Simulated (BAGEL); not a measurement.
# GaNH3OF (SMILES [NH2][Ga]([OH])[F]): HF/cc-pVDZ (density fitting with qzvpp-jkfit)

Aim: the vertical singlet–triplet gap of GaNH3OF at HF/cc-pVDZ (density fitting with qzvpp-jkfit), from 2 runs. 

The results are computed with BAGEL 1.2.2.

3 further runs of the same task are left out: 1 that didn't finish, 2 set aside as unsound or not needed.

## Step 1: The molecule

The species is GaNH3OF (7 atoms), meant as a singlet with charge 0. SMILES: `[NH2][Ga]([OH])[F]`. Geometry: a GFN2-xTB relaxation, a rough one for these elements and not checked as a minimum. This is one conformer, not always the lowest.

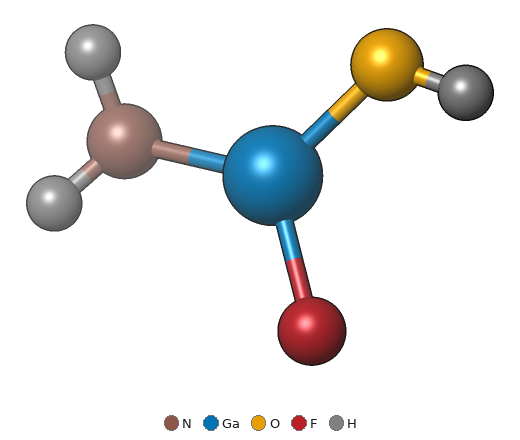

The structure, seen from a chosen angle (nitrogen brown, gallium blue, oxygen amber, fluorine red, hydrogen grey).

## Step 2: A single-point energy at HF/cc-pVDZ (density fitting with qzvpp-jkfit)

Contents of input.json:

```json
{ "bagel" : [

{
  "title" : "molecule",
  "basis" : "cc-pvdz.json",
  "df_basis" : "qzvpp-jkfit",
  "angstrom" : "true",
  "geometry" : [
    { "atom" : "N", "xyz" : [   -0.851490,    1.158230,   -0.376200 ] },
    { "atom" : "Ga", "xyz" : [    0.088290,   -0.390130,   -0.089880 ] },
    { "atom" : "O", "xyz" : [    1.675530,   -0.467200,    0.604310 ] },
    { "atom" : "F", "xyz" : [   -0.564390,   -1.928440,   -0.626470 ] },
    { "atom" : "H", "xyz" : [   -1.859620,    1.039050,   -0.412920 ] },
    { "atom" : "H", "xyz" : [   -0.620660,    1.898260,    0.278580 ] },
    { "atom" : "H", "xyz" : [    2.132330,   -1.309770,    0.622580 ] }
  ]
},
{ "title" : "hf" },
{ "title" : "print", "file" : "orbitals.molden", "orbitals" : "true" }

]}
```

The basis set cc-pVDZ is read from a file made from the Basis Set Exchange's data (not shown).

The run is started by

```sh
$ BAGEL_NUM_THREADS=1 BAGEL input.json > input.out
```

Standard output:

```text
* using 1 threads per process

  ===============================================================
  ===============================================================

  *** Geometry ***

  { "atom" : "N", "xyz" : [     -1.609083,      2.188737,     -0.710915 ] },
  { "atom" : "Ga", "xyz" : [      0.166844,     -0.737239,     -0.169849 ] },
  { "atom" : "O", "xyz" : [      3.166293,     -0.882880,      1.141980 ] },
  { "atom" : "F", "xyz" : [     -1.066543,     -3.644223,     -1.183857 ] },
  { "atom" : "H", "xyz" : [     -3.514172,      1.963520,     -0.780306 ] },
  { "atom" : "H", "xyz" : [     -1.172877,      3.587192,      0.526440 ] },
  { "atom" : "H", "xyz" : [      4.029520,     -2.475107,      1.176506 ] },

  Number of auxiliary basis functions:      551

  Since a DF basis is specified, we compute 2- and 3-index integrals:
    o Being stored without compression. Storage requirement is 0.031 GB

  Number of basis functions:       84
  Number of electrons      :       58

    * METHOD: MOLECULE                             0.33

  *** RHF ***

  === Nuclear Repulsion ===
   295.7176864053

      * DIIS with orbital gradients will be used.

  === RHF iteration (cc-pvdz.json) ===
      0      -2153.42803540          0.02181749           0.12
      1      -2153.66348536          0.01510894           0.12
      2      -2153.81627454          0.00109083           0.12
      3      -2153.81713805          0.00042146           0.12
      4      -2153.81725358          0.00010694           0.12
      5      -2153.81726383          0.00002452           0.12
      6      -2153.81726477          0.00000967           0.12
      7      -2153.81726493          0.00000350           0.12
      8      -2153.81726494          0.00000147           0.12
      9      -2153.81726495          0.00000044           0.11
     10      -2153.81726495          0.00000021           0.12
     11      -2153.81726495          0.00000008           0.12
     12      -2153.81726495          0.00000003           0.12
     13      -2153.81726495          0.00000001           0.12
     14      -2153.81726495          0.00000001           0.12
    * SCF iteration converged.

    * Permanent dipole moment:
           (    0.137937,    -0.427412,    -0.488508) a.u.

    * METHOD: HF                                   2.03

    * METHOD: PRINT                                0.01

  ===============================================================
```

Run time: 2.6 s. Hardware: 1 thread of Arm Neoverse V2, shared host; peak memory 0.14 GiB.

## Step 3: The triplet, same level

Contents of input.json:

```json
{ "bagel" : [

{
  "title" : "molecule",
  "basis" : "cc-pvdz.json",
  "df_basis" : "qzvpp-jkfit",
  "angstrom" : true,
  "geometry" : [
    { "atom" : "N", "xyz" : [      -0.851490,       1.158230,      -0.376200 ] },
    { "atom" : "Ga", "xyz" : [       0.088290,      -0.390130,      -0.089880 ] },
    { "atom" : "O", "xyz" : [       1.675530,      -0.467200,       0.604310 ] },
    { "atom" : "F", "xyz" : [      -0.564390,      -1.928440,      -0.626470 ] },
    { "atom" : "H", "xyz" : [      -1.859620,       1.039050,      -0.412920 ] },
    { "atom" : "H", "xyz" : [      -0.620660,       1.898260,       0.278580 ] },
    { "atom" : "H", "xyz" : [       2.132330,      -1.309770,       0.622580 ] }
  ]
},

{
  "title" : "uhf",
  "nopen" : 2
},

{
  "title" : "print",
  "file" : "orbitals.molden",
  "orbitals" : true
}

]}
```

The basis set cc-pVDZ is read from a file made from the Basis Set Exchange's data (not shown).

The run is started by

```sh
$ BAGEL_NUM_THREADS=1 BAGEL input.json > input.out
```

Standard output:

```text
* using 1 threads per process

  ===============================================================
  ===============================================================

  *** Geometry ***

  { "atom" : "N", "xyz" : [     -1.609083,      2.188737,     -0.710915 ] },
  { "atom" : "Ga", "xyz" : [      0.166844,     -0.737239,     -0.169849 ] },
  { "atom" : "O", "xyz" : [      3.166293,     -0.882880,      1.141980 ] },
  { "atom" : "F", "xyz" : [     -1.066543,     -3.644223,     -1.183857 ] },
  { "atom" : "H", "xyz" : [     -3.514172,      1.963520,     -0.780306 ] },
  { "atom" : "H", "xyz" : [     -1.172877,      3.587192,      0.526440 ] },
  { "atom" : "H", "xyz" : [      4.029520,     -2.475107,      1.176506 ] },

  Number of auxiliary basis functions:      551

  Since a DF basis is specified, we compute 2- and 3-index integrals:
    o Being stored without compression. Storage requirement is 0.031 GB

  Number of basis functions:       84
  Number of electrons      :       58

    * METHOD: MOLECULE                             0.32

  *** Open-shell HF ***

  === Nuclear Repulsion ===
   295.7176864053

      * DIIS with orbital gradients will be used.

  === UHF iteration (cc-pvdz.json) ===
      0      -2153.25705288          0.03794479           0.23
      1      -2153.45636254          0.03038826           0.23
      2      -2153.54854047          0.01954662           0.23
      3      -2153.62959585          0.00142674           0.23
      4      -2153.63157826          0.00081062           0.23
      5      -2153.63248657          0.00058220           0.23
      6      -2153.63340163          0.00047659           0.23
      7      -2153.63455396          0.00031858           0.23
      8      -2153.63501522          0.00020281           0.23
      9      -2153.63520448          0.00013007           0.23
     10      -2153.63527338          0.00008115           0.23
     11      -2153.63529205          0.00004254           0.23
     12      -2153.63529460          0.00002512           0.23
     13      -2153.63529530          0.00001413           0.23
     14      -2153.63529553          0.00000851           0.23
     15      -2153.63529562          0.00000489           0.23
     16      -2153.63529566          0.00000292           0.23
     17      -2153.63529567          0.00000181           0.23
     18      -2153.63529567          0.00000078           0.23
     19      -2153.63529567          0.00000040           0.23
     20      -2153.63529567          0.00000025           0.23
     21      -2153.63529567          0.00000012           0.23
     22      -2153.63529567          0.00000006           0.23
     23      -2153.63529567          0.00000004           0.23
     24      -2153.63529567          0.00000002           0.23
     25      -2153.63529567          0.00000001           0.23
    * SCF iteration converged.

    * S^2 (UHF) is 2.0129

    * Permanent dipole moment:
           (    0.525456,    -2.018169,     0.829730) a.u.

    * METHOD: UHF                                  6.22

    * METHOD: PRINT                                0.01

  ===============================================================
```

Run time: 6.9 s. Hardware: 1 thread of Arm Neoverse V2, shared host; peak memory 0.14 GiB.

## Step 4: What came out

At HF/cc-pVDZ (density fitting with qzvpp-jkfit):

| quantity | value |
| --- | --- |
| singlet: total energy | -2153.81726 Eh |
| singlet: dipole moment | 1.69 D |
| singlet: HOMO energy | -11.51 eV |
| singlet: LUMO energy | 2.80 eV |
| singlet: HOMO–LUMO gap | 14.31 eV |
| triplet: total energy | -2153.63530 Eh |
| triplet: dipole moment | 5.70 D |
| triplet: ⟨S²⟩ | 2.013 |
| vertical energy of the triplet above the singlet | 4.952 eV |

What this shows: At this shape the triplet lies 4.95 eV (478 kJ/mol) above the singlet.
